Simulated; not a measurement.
# TaSiNi: one candidate of a structure search, part 2 of 3

Where does this trial cell of TaSiNi go when cell and atoms are let free?

DFT PBE, scalar-relativistic, plane waves, PAW.

## Step 3: Rough relaxation on the coarse mesh

File input.yaml:

```yaml
crystal:
  lattice:
    - [3.82157109, 0.0, 0.0]
    - [-1.91078555, 3.30957765, 0.0]
    - [0.0, 0.0, 3.81643113]
  atoms:
    - { symbol: Ta, position: [0.0, 0.0, 0.0] }
    - { symbol: Si, position: [0.33333333, 0.66666667, 0.0] }
    - { symbol: Ni, position: [0.66666667, 0.33333333, 0.5], spin: 2.0 }
basis:
  ecutwfc: 420
kpoints:
  mp_grid: { grid: [6, 6, 4] }
hamiltonian:
  xc: pbe
scf:
  occupations: { method: gaussian, width: 0.1 }
  lower_state_search: "off"
output:
  forces: true
  stress: true
  eigenvalues: true
  populations: true
magnetization:
  spin_polarized: true
relax:
  adjacent_minimum: "off"
  f_tol: 0.04
  max_steps: 70
  cell: { stress_tol: 0.4 }
```

Launch:

```
> dft run input.yaml --threads 1 --pin off --max-ram 2560MiB --backend cpu --events-out ev --progress --plain --runs-dir out
```

The log of the run:

```text
Warning: RAYON_NUM_THREADS=1 ignored (pool sized by the plan → 1); use --threads N
Engine: dft, x86_64-unknown-linux-gnu
Pseudopotentials: kind: paw
Pseudopotential: Ta, paw, valence charge 13, recommended cutoff 420 eV (normal), Ta.paw
Pseudopotential: Si, paw, valence charge 4, recommended cutoff 420 eV (normal), Si.paw
Pseudopotential: Ni, paw, valence charge 18, recommended cutoff 420 eV (normal), Ni.paw
Functional definition: PBE
  parameter kappa = 0.804
  parameter beta = 0.06672455060314922
  exchange = pbe_x(kappa = kappa, mu = beta*pi^2/3)
  correlation = pbe_c(beta = beta)
Crystal: 3 atoms, lattice volume = 48.269 Å³
Basis set: ecut = 420 eV, 913 PW (Γ), exchange–correlation on 54×54×54 points (8 copies of the dense FFT grid, shifted against one another)
Bands: 23, of which v1, the nominal top of the filled ones, is band 18 counted from 1 (17 counted from 0)
Symmetry: 12 space group operations
Space group: P-6m2 (ITA 187), of the structure as read, at distance tolerance 3.6e-5 Å
Magnetic group: BNS 187.209 (UNI 1439), of the structure as read, at distance tolerance 3.6e-5 Å
k-points: 21 of 144 (time reversal used)
Non-local potential: Ta, projectors of the file, l = 0: 3, l = 1: 2, l = 2: 2, l = 3: 1
Non-local potential: Si, projectors of the file, l = 0: 2, l = 1: 2, l = 2: 2
Non-local potential: Ni, projectors of the file, l = 0: 3, l = 1: 2, l = 2: 3, l = 3: 1
PAW form: soft (Blöchl's): semilocal exchange-correlation on the pseudo side does not see the compensation charge
PAW one-centre angular grid: Ta, 590 points (default); XC on 64 Gauss nodes
PAW one-centre angular grid: Si, 110 points (default); XC on 64 Gauss nodes
PAW one-centre angular grid: Ni, 590 points (default); XC on 64 Gauss nodes
Initial density: superposition of atomic densities (chi_scale 0.1, normalization cell)
Starting moments: Σ|m| = 2 μB on 1 of 3 sites
Initial wavefunctions: pseudopotential atomic-orbital guess
Functional: x = pbe(κ = 0.804, μ = 0.2195149727645171), c = pbe(β = 0.06672455060314922)
SCF iter   1: F=—  HF=-16404.092964 eV  |F-HF|=—  |Δ(HF+E_count)|=         —  Δρ=1.48e-1 (↑5.14e-2 ↓1.48e-1)  dr2=5.43e0  dr2_m=3.99e0  M=0.394 μB ∫|m|=0.671 μB  β_m=0.30  ethr=3.10e-3  ⟨swp⟩=5.4  Hψ=4186  notcnv=0
preconditioner: auto → Kerker (q_TF=auto, 2.586 Å⁻¹)  [metal: Δε(μ)=0.028 eV  Ē_g=6.302 eV  σ=0.100 eV  W_gap=0.16  n_scr=20 (ndim 8)  ℏωp=23.3 eV  f_vac=0.000  D(μ)=3.44/eV (n_scr^D=28)]
spin=Collinear: Kerker preconditioning applied to the charge; magnetization (m = ρ↑ − ρ↓) channel mixes plain (no charge-response kernel on spin).
SCF iter   2: F=—  HF=-16404.300542 eV  |F-HF|=—  |Δ(HF+E_count)|=   2.08e-1  Δρ=1.05e-1 (↑1.05e-1 ↓8.24e-2)  dr2=1.61e1  dr2_m=8.04e-2  M=1.628 μB ∫|m|=1.979 μB  β_m=0.30  ethr=3.10e-3  ⟨swp⟩=2.5  Hψ=2121  notcnv=0  defer=32
SCF iter   3: F=—  HF=-16403.677524 eV  |F-HF|=—  |Δ(HF+E_count)|=   6.23e-1  Δρ=1.15e-1 (↑6.04e-2 ↓1.15e-1)  dr2=1.84e0  dr2_m=3.27e0  M=0.461 μB ∫|m|=0.896 μB  β_m=0.30  ethr=3.10e-3  ⟨swp⟩=2.1  Hψ=1759  notcnv=0  defer=30
SCF iter   4: F=—  HF=-16403.449713 eV  |F-HF|=—  |Δ(HF+E_count)|=   2.28e-1  Δρ=7.43e-2 (↑7.43e-2 ↓6.66e-2)  dr2=4.61e-2  dr2_m=2.19e0  M=0.669 μB ∫|m|=1.166 μB  β_m=0.30  ethr=3.10e-3  ⟨swp⟩=2.5  Hψ=1665  notcnv=0  defer=31
SCF iter   5: F=—  HF=-16403.593694 eV  |F-HF|=—  |Δ(HF+E_count)|=   1.44e-1  Δρ=7.05e-2 (↑5.63e-2 ↓7.05e-2)  dr2=1.21e-1  dr2_m=1.78e0  M=0.503 μB ∫|m|=0.957 μB  β_m=0.30  ethr=1.32e-4  ⟨swp⟩=1.8  Hψ=1280  notcnv=0  defer=32
Mixer restart at iter 5: flushing history
spin-set hold released at iteration 5 (the charge has settled, or the pull on large starting moments outlasts its swing): the magnetisation degrees of freedom join the quasi-Newton model from the next iteration; the mixer history was flushed
SCF iter   6: F=—  HF=-16403.696378 eV  |F-HF|=—  |Δ(HF+E_count)|=   1.03e-1  Δρ=5.40e-2 (↑5.40e-2 ↓3.84e-2)  dr2=9.24e-2  dr2_m=9.42e-1  M=0.463 μB ∫|m|=0.961 μB  β_m=0.64  ethr=1.32e-4  ⟨swp⟩=2.0  Hψ=1522  notcnv=0  defer=32
SCF iter   7: F=—  HF=-16404.580454 eV  |F-HF|=—  |Δ(HF+E_count)|=   8.84e-1  Δρ=1.22e-1 (↑2.92e-2 ↓1.22e-1)  dr2=8.79e0  dr2_m=9.95e-1  M=0.070 μB ∫|m|=0.339 μB  β_m=0.28  ethr=1.32e-4  ⟨swp⟩=2.9  Hψ=2349  notcnv=0  defer=33  recentre
SCF iter   8: F=—  HF=-16403.838818 eV  |F-HF|=—  |Δ(HF+E_count)|=   7.42e-1  Δρ=3.15e-2 (↑2.68e-2 ↓3.15e-2)  dr2=2.80e-2  dr2_m=3.74e-1  M=0.224 μB ∫|m|=0.623 μB  β_m=0.41  ethr=1.32e-4  ⟨swp⟩=3.1  Hψ=2327  notcnv=0  defer=35
SCF iter   9: F=—  HF=-16403.906724 eV  |F-HF|=—  |Δ(HF+E_count)|=   6.79e-2  Δρ=8.48e-3 (↑5.62e-3 ↓8.48e-3)  dr2=9.19e-3  dr2_m=2.12e-2  M=-0.016 μB ∫|m|=0.290 μB  β_m=0.71  ethr=8.01e-5  ⟨swp⟩=2.0  Hψ=1740  notcnv=0  defer=34
SCF iter  10: F=—  HF=-16403.913140 eV  |F-HF|=—  |Δ(HF+E_count)|=   6.42e-3  Δρ=1.74e-3 (↑1.74e-3 ↓1.69e-3)  dr2=1.44e-4  dr2_m=1.27e-3  M=-0.067 μB ∫|m|=0.148 μB  β_m=0.85  ethr=2.63e-5  ⟨swp⟩=2.0  Hψ=1282  notcnv=0  defer=34
SCF iter  11: F=—  HF=-16403.914884 eV  |F-HF|=—  |Δ(HF+E_count)|=   1.74e-3  Δρ=6.21e-4 (↑6.17e-4 ↓6.21e-4)  dr2=2.81e-4  dr2_m=9.18e-5  M=-0.060 μB ∫|m|=0.067 μB  β_m=0.93  ethr=4.12e-7  ⟨swp⟩=3.1  Hψ=1840  notcnv=0  defer=34
SCF iter  12: F=—  HF=-16403.915105 eV  |F-HF|=—  |Δ(HF+E_count)|=   2.21e-4  Δρ=7.37e-4 (↑7.37e-4 ↓5.14e-4)  dr2=5.53e-4  dr2_m=3.84e-5  M=-0.042 μB ∫|m|=0.043 μB  β_m=0.96  ethr=4.12e-7  ⟨swp⟩=2.5  Hψ=1560  notcnv=0  defer=34
SCF iter  13: F=—  HF=-16403.915147 eV  |F-HF|=—  |Δ(HF+E_count)|=   4.20e-5  Δρ=4.13e-4 (↑3.68e-4 ↓4.13e-4)  dr2=1.62e-4  dr2_m=1.35e-5  M=-0.028 μB ∫|m|=0.030 μB  β_m=0.83  ethr=4.12e-7  ⟨swp⟩=2.1  Hψ=1233  notcnv=0  defer=34
SCF iter  14: F=—  HF=-16403.915176 eV  |F-HF|=—  |Δ(HF+E_count)|=   2.94e-5  Δρ=4.49e-4 (↑4.49e-4 ↓1.61e-4)  dr2=1.58e-4  dr2_m=1.26e-5  M=-0.015 μB ∫|m|=0.020 μB  β_m=0.91  ethr=4.12e-7  ⟨swp⟩=2.2  Hψ=1302  notcnv=0  defer=34
SCF iter  15: F=—  HF=-16403.915187 eV  |F-HF|=—  |Δ(HF+E_count)|=   1.07e-5  Δρ=3.40e-4 (↑3.40e-4 ↓2.21e-4)  dr2=1.39e-4  dr2_m=2.73e-6  M=-0.009 μB ∫|m|=0.011 μB  β_m=0.96  ethr=4.12e-7  ⟨swp⟩=1.0  Hψ=941  notcnv=0  defer=34
SCF iter  16: F=—  HF=-16403.915188 eV  |F-HF|=—  |Δ(HF+E_count)|=   1.44e-6  Δρ=1.26e-4 (↑1.26e-4 ↓8.62e-5)  dr2=1.96e-5  dr2_m=2.68e-7  M=-0.003 μB ∫|m|=0.003 μB  β_m=0.98  ethr=3.98e-7  ⟨swp⟩=1.0  Hψ=932  notcnv=0  defer=34
SCF iter  17: F=—  HF=-16403.915208 eV  |F-HF|=—  |Δ(HF+E_count)|=   1.99e-5  Δρ=1.80e-5 (↑1.80e-5 ↓1.22e-5)  dr2=4.17e-7  dr2_m=7.33e-9  M=-0.001 μB ∫|m|=0.001 μB  β_m=0.93  ethr=5.59e-8  ⟨swp⟩=1.0  Hψ=936  notcnv=0  defer=34
iter 18 did not close the SCF: its close was put off for a magnetic moment that had not settled (scf_convergence_deferred on its scf_iter line)
SCF iter  18: F=-16403.915208 eV  HF=-16403.915208 eV  |F-HF|=3.85e-9  |Δ(HF+E_count)|=   5.55e-8  Δρ=2.96e-6 (↑1.79e-6 ↓2.96e-6)  dr2=6.67e-9  dr2_m=1.13e-9  M=-0.000 μB ∫|m|=0.000 μB  β_m=0.97  ethr=2.86e-10  ⟨swp⟩=6.5  Hψ=4130  notcnv=0
iter 19 did not close the SCF: its close was put off for a magnetic moment that had not settled (scf_convergence_deferred on its scf_iter line)
SCF iter  19: F=-16403.915208 eV  HF=-16403.915208 eV  |F-HF|=2.06e-9  |Δ(HF+E_count)|=   3.66e-9  Δρ=1.36e-6 (↑1.36e-6 ↓9.38e-7)  dr2=2.48e-9  dr2_m=6.53e-11  M=-0.000 μB ∫|m|=0.000 μB  β_m=0.96  ethr=1.91e-11  ⟨swp⟩=1.6  Hψ=2604  notcnv=0
SCF iter  20: F=-16403.915208 eV  HF=-16403.915208 eV  |F-HF|=1.51e-9  |Δ(HF+E_count)|=  1.35e-10  Δρ=1.06e-6 (↑1.06e-6 ↓8.82e-7)  dr2=1.63e-9  dr2_m=8.24e-12  M=0.000 μB ∫|m|=0.000 μB  ethr=7.08e-12  ⟨swp⟩=1.7  Hψ=2186  notcnv=0
WARN: the starting moments were not kept: the SCF closed with an absolute magnetisation of 9.3e-6 μB, where they sum to 2 μB in size (1 site). That is at most 0.1 of that sum. Measured as dr2_m measures the in/out step, that magnetisation stands 3.3e-11 eV from none, at or under the dr2_threshold of 1.0e-7 eV: it is no larger than a step whose dr2_m would equal this threshold. The system may hold no moment; this SCF shows only that its start led to no more than that. To try another start: raise the starting moments (crystal.atoms[].spin, magnetization.per_species, magnetization.initial_magnetization, or on a non-collinear deck that types none of these the spinor_matrix: blocks that start its atoms; where the total moment is fixed, keep their sum and leave initial_magnetization as it is; typed ones take the place of any that the run laid by itself, positive ones on a crystal's lanthanoids without a Hubbard term where scf.initial_density.shell_occupations: [] is typed) or, if the notice of its spin-set hold's release reads "site moments contracting" or "site moments show no strong build", lengthen the hold (scf.mixing.spin_hold: { on: { confirm: 4 } }). Each may lead to a state that holds a moment. A second SCF, from the converged charge density, with the starting moments and any scf.initial_density.shell_occupations laid on it anew, would have followed, and was not run: the deck does not ask for one (magnetization.retry_lost_moments is false, the default). To let it run, set magnetization.retry_lost_moments: true and run the deck again, where that key's refused combinations let it; where memory then withholds it, that run's warning says so.
SCF 1 converged in 20 iterations: F = -16403.915208 eV  dr2 = 1.63e-9
relax step   1: F+E_penalty+E_count = -16403.91520827 eV  Δ(F+E_penalty+E_count) = +0.000e0 eV  max|allowed force component| = 6.862e-17 eV/Å  Δτ_max = 0.0000 Å  P = +22.656 GPa  Ω = 48.269 Å³  (20 SCF iters, dr2 threshold 1.00e-7 eV, accepted)
[... from here on, the SCF cycles and remarks between the steps are left out ...]
relax step   2: F+E_penalty+E_count = -16405.14620161 eV  Δ(F+E_penalty+E_count) = -1.231e0 eV  max|allowed force component| = 1.025e-16 eV/Å  Δτ_max = 0.0000 Å  P = +6.542 GPa  Ω = 50.771 Å³  energy of the carried Pulay correction = -7.303e-4 eV  (14 SCF iters, dr2 threshold 3.00e-7 eV, accepted)
relax step   3: F+E_penalty+E_count = -16405.83597621 eV  Δ(F+E_penalty+E_count) = -6.898e-1 eV  max|allowed force component| = 1.133e-16 eV/Å  Δτ_max = 0.0000 Å  P = +0.987 GPa  Ω = 50.421 Å³  energy of the carried Pulay correction = -6.496e-4 eV  (11 SCF iters, dr2 threshold 3.00e-7 eV, accepted)
relax step   4: F+E_penalty+E_count = -16406.36603647 eV  Δ(F+E_penalty+E_count) = -5.301e-1 eV  max|allowed force component| = 2.467e-16 eV/Å  Δτ_max = 0.0000 Å  P = -1.192 GPa  Ω = 49.162 Å³  energy of the carried Pulay correction = -3.088e-4 eV  (18 SCF iters, dr2 threshold 3.00e-7 eV, accepted)
relax step   5: F+E_penalty+E_count = -16406.76191993 eV  Δ(F+E_penalty+E_count) = -3.959e-1 eV  max|allowed force component| = 2.806e-16 eV/Å  Δτ_max = 0.0000 Å  P = -1.223 GPa  Ω = 47.479 Å³  energy of the carried Pulay correction = +1.677e-4 eV  (17 SCF iters, dr2 threshold 3.00e-7 eV, accepted)
relax step   6: F+E_penalty+E_count = -16407.01007498 eV  Δ(F+E_penalty+E_count) = -2.482e-1 eV  max|allowed force component| = 1.542e-16 eV/Å  Δτ_max = 0.0000 Å  P = +0.166 GPa  Ω = 45.588 Å³  energy of the carried Pulay correction = +7.264e-4 eV  (19 SCF iters, dr2 threshold 3.00e-7 eV, accepted)
relax step   7: F+E_penalty+E_count = -16407.04929202 eV  Δ(F+E_penalty+E_count) = -3.922e-2 eV  max|allowed force component| = 5.860e-17 eV/Å  Δτ_max = 0.0000 Å  P = +3.557 GPa  Ω = 43.734 Å³  energy of the carried Pulay correction = +1.297e-3 eV  (17 SCF iters, dr2 threshold 3.00e-7 eV, accepted)
relax step   8: F+E_penalty+E_count = -16407.07157092 eV  Δ(F+E_penalty+E_count) = -2.228e-2 eV  max|allowed force component| = 8.442e-17 eV/Å  Δτ_max = 0.0000 Å  P = -0.824 GPa  Ω = 45.091 Å³  energy of the carried Pulay correction = +8.708e-4 eV  (18 SCF iters, dr2 threshold 3.00e-7 eV, accepted)
relax step   9: F+E_penalty+E_count = -16407.07229794 eV  Δ(F+E_penalty+E_count) = -7.270e-4 eV  max|allowed force component| = 1.573e-16 eV/Å  Δτ_max = 0.0000 Å  P = +0.013 GPa  Ω = 44.875 Å³  energy of the carried Pulay correction = +9.388e-4 eV  (14 SCF iters, dr2 threshold 3.00e-7 eV, accepted)
relax step  10: F+E_penalty+E_count = -16407.08639185 eV  Δ(F+E_penalty+E_count) = -1.409e-2 eV  max|allowed force component| = 1.496e-16 eV/Å  Δτ_max = 0.0000 Å  P = +0.570 GPa  Ω = 44.875 Å³  stress off target by 8.51e-1 GPa  SCF on the basis re-selected at this cell (its energy is not comparable with the rows above)  (8 SCF iters)
relax step  11: F+E_penalty+E_count = -16407.08679031 eV  Δ(F+E_penalty+E_count) = -3.985e-4 eV  max|allowed force component| = 8.943e-17 eV/Å  Δτ_max = 0.0000 Å  P = +0.038 GPa  Ω = 45.005 Å³  energy of the carried Pulay correction = -3.994e-5 eV  (12 SCF iters, dr2 threshold 3.00e-7 eV, accepted)
relax step  12: F+E_penalty+E_count = -16407.08682976 eV  Δ(F+E_penalty+E_count) = -3.945e-5 eV  max|allowed force component| = 8.172e-17 eV/Å  Δτ_max = 0.0000 Å  P = +0.038 GPa  Ω = 45.005 Å³  stress off target by 5.28e-2 GPa  SCF on the basis re-selected at this cell (its energy is not comparable with the rows above)  (5 SCF iters)
basis re-selected at this cell: Δ(F+E_penalty+E_count) = -3.945e-5 eV, ΔP = +0.000 GPa vs the last step (what re-selecting the basis moved, of the pressure what is left beyond the Pulay correction that the steps carried, after the strain that the cell walked since its last selection, with what the two solves' SCF thresholds leave and, on support functions, any second-order correction that the steps lacked; it is no measure of the basis error at this ecutwfc). This SCF's stress stands 5.28e-2 GPa from its target on what of the cell is left free (relax.cell.stress_tol is 4.00e-1 GPa) and its largest allowed force component is 8.17e-17 eV/Å (relax.f_tol is 4.00e-2 eV/Å): within both
SCF converged after 5 iterations
Magnetization: -0.0000 μB (17.5000 up, 17.5000 down)
Absolute magnetization: 0.0001 μB (∫|ρ↑−ρ↓|, with the PAW one-centre terms)
Spin contamination: 0.0000 ħ² per cell (⟨S²⟩ above its minimum at these occupations)
Per-site moments (μB) at R_I (Å): [(-1.3758077422891e-5, 1.0269328068172827), (-6.2385724809285175e-6, 1.0269328068172827), (-1.7559558071328928e-5, 1.1529111036393749)]
Free energy (F): -16407.086830 eV
Harris-Foulkes:  -16407.086830 eV  (|F-HF|=3.42e-10)
Internal energy: -16407.068804 eV  (E = F + TS)
E sigma→0 (E₀):  -16407.077817 eV
Entropy (-TS):   -0.018026 eV (-6.009 meV/atom)
Fermi energy:    15.261172 eV
--- Per-component energies (eV) ---
  E_band       = -451.327288
  E_kinetic    = 690.316297
  E_local      = -5213.480825  (includes V_loc(G=0)·N_el)
  E_nonlocal   = 680.377501
  E_hartree    = 2199.167772
  E_xc         = -358.507348
  E_vxc        = -360.132894  (∫ρ·V_xc dr)
  E_paw        = -10542.287155  (= ΣΔE_a)
  E_vpaw       = -646.741790  (= ΣTr[D̂ρ^β])
  E_aug_tail   = 0.000660  (compensation charges beyond the density's cutoff)
  E_ewald      = -3862.655707
  E_smearing   = -0.018026  (= −TS)
  E_closure    = -0.000000  (closes the sum)
  Σ components = -16407.086830   (vs F -16407.086830, Δ=0.00e0)
--- Forces (eV/Å), atoms counted from 1 ---
  atom   1  Ta    -0.00000000     0.00000000    -0.00000000
  atom   2  Si     0.00000000    -0.00000000     0.00000000
  atom   3  Ni    -0.00000000    -0.00000000    -0.00000000
  max |Σ_I F_I| component: 8.79e-17 eV/Å
--- Stress (GPa, compression-positive) ---
        0.052825       0.000000       0.000000
        0.000000       0.052825       0.000000
        0.000000       0.000000       0.009763
  P = ⅓ Tr σ = 0.0385 GPa (0.385 kbar)
--- Band table (eV; the first three rows and the last of 42) ---
  k-point 0 ↑: bands = ["-87.9192", "-52.3516", "-48.3811", "-48.3811", "-48.1782", "-18.9616", "-18.9616", "-18.4402", "4.1785", "10.9985", "10.9985", "11.8846", "13.0240", "13.4830", "13.4830", "13.9002", "13.9002", "16.4742", "18.5773", "18.5773", "18.9236", "18.9236", "21.5516"]
  k-point 1 ↑: bands = ["-87.9182", "-52.3181", "-48.3797", "-48.3797", "-48.1934", "-18.9423", "-18.9055", "-18.9055", "5.3757", "11.3395", "11.3395", "12.4466", "12.8826", "12.8826", "14.3404", "14.3404", "14.6840", "16.2428", "16.2428", "16.4320", "18.2664", "21.0347", "21.0347"]
  k-point 2 ↑: bands = ["-87.9171", "-52.2844", "-48.3784", "-48.3784", "-48.2086", "-19.4118", "-18.8486", "-18.8486", "7.7728", "10.0226", "11.7048", "11.7048", "12.1429", "12.1429", "14.7879", "15.1541", "15.1541", "15.4101", "15.4101", "19.3378", "20.1837", "20.2903", "20.2903"]
  k-point 20 ↓: bands = ["-87.9171", "-52.2840", "-48.3785", "-48.3785", "-48.2088", "-19.4081", "-18.8642", "-18.8591", "9.3663", "10.1152", "11.2851", "11.5024", "13.2783", "13.4019", "13.4230", "13.4440", "14.9045", "15.4963", "15.6581", "16.3383", "17.5384", "18.8790", "21.1720"]
--- Relaxed structure (10 steps of the walk, 10 accepted, 2 SCFs on fresh bases) ---
  F+E_penalty+E_count = -16407.08682976 eV   max|allowed force component| = 8.172e-17 eV/Å   (the final SCF, on the basis selected at the relaxed cell)
  cell:  # Å, volume = 45.0049 Å³
    - [4.3119995087681176, 3.2572127026714474e-9, 7.44216156986268e-27]
    - [-2.155999757204888, 3.7343011140706035, 8.532224731698727e-18]
    - [6.05612997758231e-34, 9.838913465763185e-18, 2.794936008822727]
  atoms:
    - { symbol: Ta, position: [-4.239542690801737e-34, -7.516546716267791e-35, 8.813705871658997e-35] }
    - { symbol: Si, position: [0.3333333333333333, 0.6666666666666665, -3.851859888774472e-34] }
    - { symbol: Ni, position: [0.6666666666666666, 0.33333333333333326, 0.49999999999999994] }
--- Löwdin populations: 3 sites ---
  site symbol       q [e]    m [muB]
     0     Ta     12.9363    -0.0000
     1     Si      4.2899    -0.0000
     2     Ni     17.4748    -0.0000
  spilling = 0.008543 (of n_electrons = 35.000000)
```

Wall time 3.1 min (1 thread of Intel Xeon Platinum 8488C (Sapphire Rapids), shared host); peak memory 0.43 GiB.

The steps of the relaxation:

| step | E - E(step 1) (eV/cell) | largest force component (eV/Å) | pressure (GPa) | volume (Å³) |
| --- | --- | --- | --- | --- |
| 1 | 0.0000 | 0.0000 | 22.66 | 48.27 |
| 2 | -1.2310 | 0.0000 | 6.54 | 50.77 |
| 3 | -1.9208 | 0.0000 | 0.99 | 50.42 |
| 4 | -2.4508 | 0.0000 | -1.19 | 49.16 |
| 5 | -2.8467 | 0.0000 | -1.22 | 47.48 |
| 6 | -3.0949 | 0.0000 | 0.17 | 45.59 |
| 7 | -3.1341 | 0.0000 | 3.56 | 43.73 |
| 8 | -3.1564 | 0.0000 | -0.82 | 45.09 |
| 9 | -3.1571 | 0.0000 | 0.01 | 44.87 |
| 10 | -3.1712 | 0.0000 | 0.57 | 44.87 |
| 11 | -3.1716 | 0.0000 | 0.04 | 45.00 |
| 12 | -3.1716 | 0.0000 | 0.04 | 45.00 |

Step 1 is the start. Steps 10, 12 each repeat the geometry before them on a plane-wave basis chosen anew, so the energy can jump there without any move.

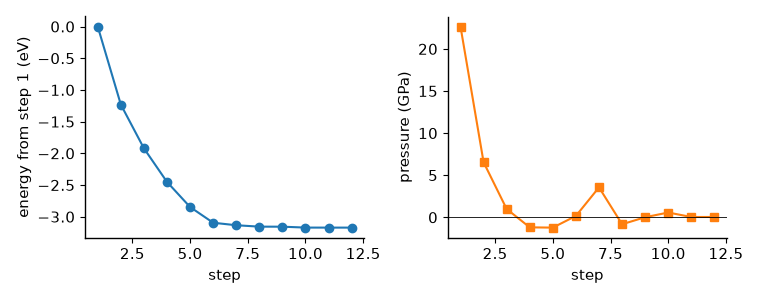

Energy and pressure along the relaxation.

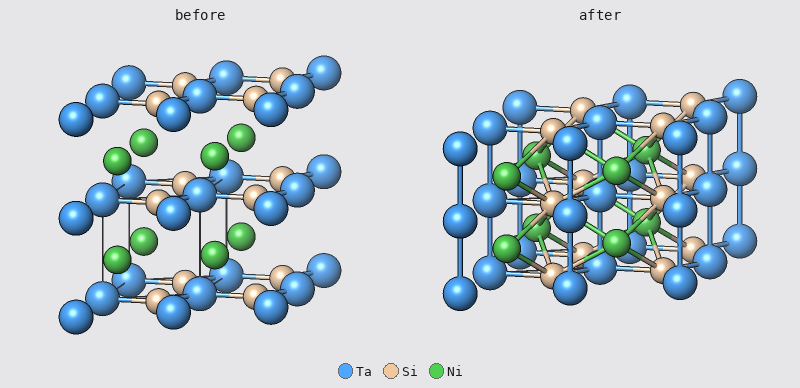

The structure before (left) and after (right) the relaxation, drawn at the same scale.

|  | before | after | change |
| --- | --- | --- | --- |
| a (Å) | 3.822 | 4.312 | +12.8 % |
| b (Å) | 3.822 | 4.312 | +12.8 % |
| c (Å) | 3.816 | 2.795 | -26.8 % |
| volume (Å³/atom) | 16.09 | 15.00 | -6.8 % |
| shortest distance (Å) | 2.206 | 2.490 | +12.8 % |
| space group (0.01 Å) | P-6m2 | P-6m2 | same |

Forces and stress were held to the start's 12 operations: a distortion of lower symmetry was not tested.

Site by site:

```csv
atom,Löwdin electrons
Ta1,12.94
Si2,4.29
Ni3,17.47
```

The Löwdin counts miss 0.30 of the 35 electrons, which the atomic orbitals do not span, so they are no charges.

[end of part 2 of 3]
